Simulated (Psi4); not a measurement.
## Frequency calculation of SiH₃F

SiH₃F, SMILES [H][Si]([H])([H])F, computed with HF/STO-3G, RHF (Psi4 1.11).

The geometry was optimised with hf/STO-3G.

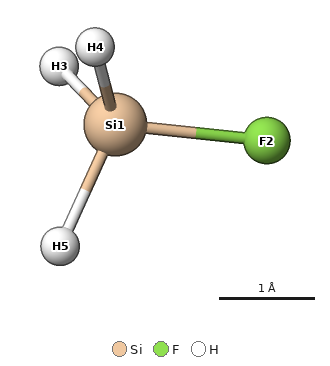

*The input geometry (ball-and-stick view, seen at a tilt; atoms are numbered from 1 in the order of the input).*

### The input (run_ase.py)
```python
import numpy as np
from ase.calculators.psi4 import Psi4
from ase.io import read
from ase.vibrations import Vibrations

mol = read('fh3si.xyz')
calc = Psi4(atoms=mol, method='hf', basis='STO-3G', memory='1600MB', num_threads=1, charge=0, multiplicity=1, label='psi4-calc')
mol.calc = calc

vib = Vibrations(mol, delta=0.01)
vib.run()
vib.summary()
```

### File fh3si.xyz
```
5
FH3Si
Si    -0.000592     0.001072    -0.094924
F      0.010779    -0.019085     1.528682
H      1.338968     0.011662    -0.574684
H     -0.679261     1.167373    -0.546365
H     -0.671341    -1.158308    -0.575144
```

Launched with:
```bash
python run_ase.py
```

### Log
```
gradient() will perform analytic gradient computation.

   => Loading Basis Set <=

    Name: STO-3G
    Role: ORBITAL
    Keyword: BASIS

         ---------------------------------------------------------
                                   SCF
                              RHF Reference
                        1 Threads,   1525 MiB Core
         ---------------------------------------------------------

  ==> Geometry <==

    Molecular point group: c1
    Full point group: C1

    Geometry (in Angstrom), charge = 0, multiplicity = 1:

       Center              X                  Y                   Z               Mass
    ------------   -----------------  -----------------  -----------------  -----------------
         SI          -0.004122012597     0.007306230417    -0.588684756009    27.976926534650
         F            0.007248987403    -0.012850769583     1.034921243991    18.998403162730
         H            1.335437987403     0.017896230417    -1.068444756009     1.007825032230
         H           -0.682791012597     1.173607230417    -1.040125756009     1.007825032230
         H           -0.674871012597    -1.152073769583    -1.058904756009     1.007825032230

  Running in c1 symmetry.

  Rotational constants: A =      3.09202  B =      0.46636  C =      0.46636 [cm^-1]
  Rotational constants: A =  92696.30301  B =  13981.26084  C =  13981.02120 [MHz]
  Nuclear repulsion =   63.126730041253076

  Charge       = 0
  Multiplicity = 1
  Electrons    = 26
  Nalpha       = 13
  Nbeta        = 13

  ==> Algorithm <==

  SCF Algorithm Type is DF.
  DIIS enabled.
  MOM disabled.
  Fractional occupation disabled.
  Guess Type is SAD.
  Energy threshold   = 1.00e-08
  Density threshold  = 1.00e-08
  Integral threshold = 1.00e-12

  ==> Primary Basis <==

  Basis Set: STO-3G
    Blend: STO-3G
    Number of shells: 11
    Number of basis functions: 17
    Number of Cartesian functions: 17
    Spherical Harmonics?: true
    Max angular momentum: 1

   => Loading Basis Set <=

    Name: (STO-3G AUX)
    Role: JKFIT
    Keyword: DF_BASIS_SCF

  ==> Integral Setup <==

  DFHelper Memory: AOs need 0.001 GiB; user supplied 1.118 GiB.
  SCF_SUBTYPE=INCORE selected. In-core MEM_DF algorithm will be used.
  Using in-core AOs.

  ==> MemDFJK: Density-Fitted J/K Matrices <==

    J tasked:                   Yes
    K tasked:                   Yes
    wK tasked:                   No
    Memory [MiB]:              1144
    Algorithm:                 Core
    Schwarz Cutoff:           1E-12
    Mask sparsity (%):       0.6920
    Fitting Condition:        1E-10

   => Auxiliary Basis Set <=

  Basis Set: (STO-3G AUX)
    Blend: DEF2-UNIVERSAL-JKFIT
    Number of shells: 81
    Number of basis functions: 259
    Number of Cartesian functions: 308
    Spherical Harmonics?: true
    Max angular momentum: 4

  Minimum eigenvalue in the overlap matrix is 2.7793350630E-01.
  Reciprocal condition number of the overlap matrix is 1.4346828817E-01.
    Using symmetric orthogonalization.

  ==> Pre-Iterations <==

  SCF Guess: Superposition of Atomic Densities via on-the-fly atomic UHF (no occupation information).

   -------------------------
    Irrep   Nso     Nmo
   -------------------------
     A         17      17
   -------------------------
    Total      17      17
   -------------------------

  ==> Iterations <==

                           Total Energy        Delta E     RMS |[F,P]|

   @DF-RHF iter SAD:  -383.86376322070117   -3.83864e+02   0.00000e+00
   @DF-RHF iter   1:  -385.34754569045515   -1.48378e+00   1.19695e-02 ADIIS/DIIS
   @DF-RHF iter   2:  -385.39000474576852   -4.24591e-02   2.32040e-03 ADIIS/DIIS
   @DF-RHF iter   3:  -385.39145381849517   -1.44907e-03   7.45713e-04 ADIIS/DIIS
   @DF-RHF iter   4:  -385.39170020100579   -2.46383e-04   7.26398e-05 DIIS
   @DF-RHF iter   5:  -385.39170228169758   -2.08069e-06   8.33098e-06 DIIS
   @DF-RHF iter   6:  -385.39170230173323   -2.00357e-08   7.93934e-07 DIIS
   @DF-RHF iter   7:  -385.39170230191496   -1.81728e-10   5.25350e-08 DIIS
   @DF-RHF iter   8:  -385.39170230191593   -9.66338e-13   5.54990e-09 DIIS
  Energy and wave function converged.

  ==> Post-Iterations <==

    Orbital Energies [Eh]
    ---------------------

    Doubly Occupied:

       1A    -68.015017     2A    -25.823519     3A     -5.997904
       4A     -4.023742     5A     -4.023104     6A     -4.023082
       7A     -1.426586     8A     -0.698754     9A     -0.498812
      10A     -0.498273    11A     -0.451010    12A     -0.391075
      13A     -0.390808

    Virtual:

      14A      0.502118    15A      0.556312    16A      0.584283
      17A      0.586558

    Final Occupation by Irrep:
              A
    DOCC [    13 ]
    NA   [    13 ]
    NB   [    13 ]

  @DF-RHF Final Energy:  -385.39170230191593

   => Energetics <=

    Nuclear Repulsion Energy =             63.1267300412530759
    One-Electron Energy =                -664.5134903719745125
    Two-Electron Energy =                 215.9950580288054880
    Total Energy =                       -385.3917023019159842

Computation Completed

Properties will be evaluated at   0.000000,   0.000000,   0.000000 [a0]

Properties computed using the SCF density matrix

 Multipole Moments:

 ------------------------------------------------------------------------------------
     Multipole            Electronic (a.u.)      Nuclear  (a.u.)        Total (a.u.)
 ------------------------------------------------------------------------------------

 L = 1.  Multiply by 2.5417464519 to convert [e a0] to [Debye]
 Dipole X            :          0.0258056           -0.0277626           -0.0019570
 Dipole Y            :         -0.0427559            0.0492462            0.0064904
 Dipole Z            :          3.5523107           -3.9585428           -0.4062322
 Magnitude           :                                                    0.4062887

 ------------------------------------------------------------------------------------

	total time  =          0 seconds =       0.00 minutes

         ------------------------------------------------------------
                                   SCF GRAD
         ------------------------------------------------------------

  ==> Geometry <==

    Molecular point group: c1
    Full point group: C1

    Geometry (in Angstrom), charge = 0, multiplicity = 1:

       Center              X                  Y                   Z               Mass
    ------------   -----------------  -----------------  -----------------  -----------------
         SI          -0.004122012597     0.007306230417    -0.588684756009    27.976926534650
         F            0.007248987403    -0.012850769583     1.034921243991    18.998403162730
         H            1.335437987403     0.017896230417    -1.068444756009     1.007825032230
         H           -0.682791012597     1.173607230417    -1.040125756009     1.007825032230
         H           -0.674871012597    -1.152073769583    -1.058904756009     1.007825032230

  Nuclear repulsion =   63.126730041253076

  ==> Basis Set <==

  Basis Set: STO-3G
    Blend: STO-3G
    Number of shells: 11
    Number of basis functions: 17
    Number of Cartesian functions: 17
    Spherical Harmonics?: true
    Max angular momentum: 1

  ==> DFJKGrad: Density-Fitted SCF Gradients <==

    Gradient:                    1
    J tasked:                  Yes
    K tasked:                  Yes
    wK tasked:                  No
    Integrals threads:           1
    Memory [MiB]:             1144
    Schwarz Cutoff:          1E-12
    Fitting Condition:       1E-10

   => Auxiliary Basis Set <=

  Basis Set: (STO-3G AUX)
    Blend: DEF2-UNIVERSAL-JKFIT
    Number of shells: 81
    Number of basis functions: 259
    Number of Cartesian functions: 308
    Spherical Harmonics?: true
    Max angular momentum: 4

  -Total Gradient:
     Atom            X                  Y                   Z
    ------   -----------------  -----------------  -----------------
       1       -0.000759868081    -0.001291653998    -0.001483318836
       2       -0.000195865312    -0.000348785902    -0.000112527898
       3        0.000048844842     0.000112836782     0.000152365057
       4        0.000072621051     0.000077886086     0.000142915245
       5        0.000834267500     0.001449717032     0.001300566432

	total time  =          0 seconds =       0.00 minutes
```

### Standard output
```
---------------------
  #    meV     cm^-1
---------------------
  0    2.2i     17.5i
  1    0.0i      0.0i
  2    0.0i      0.0i
  3    0.0       0.1
  4    0.7       5.3
  5    0.7       5.7
  6  105.8     853.5
  7  105.8     853.6
  8  118.8     958.1
  9  151.9    1225.4
 10  151.9    1225.6
 11  152.7    1231.9
 12  355.0    2863.2
 13  360.8    2910.2
 14  360.8    2910.3
---------------------
Zero-point energy: 0.933 eV
```

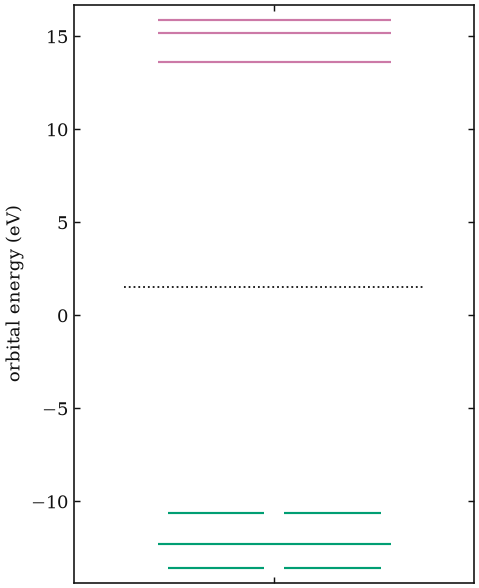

*Orbital energies near the frontier; the dotted line parts filled from empty levels, and levels within 0.02 eV of each other stand side by side.*

Highest filled −10.64 eV, lowest empty 13.64 eV, 24.28 eV apart.

### Key numbers

```tsv
quantity	value
outcome	converged
total energy	−385.391715 hartree
basis functions	17
HOMO	−10.64 eV
LUMO	13.64 eV
dipole moment	1.02 D
hardware	1 thread of Intel Xeon (Granite Rapids), 12 GiB of memory available, shared host
wall time	8.1 s
peak memory	0.23 GiB
```
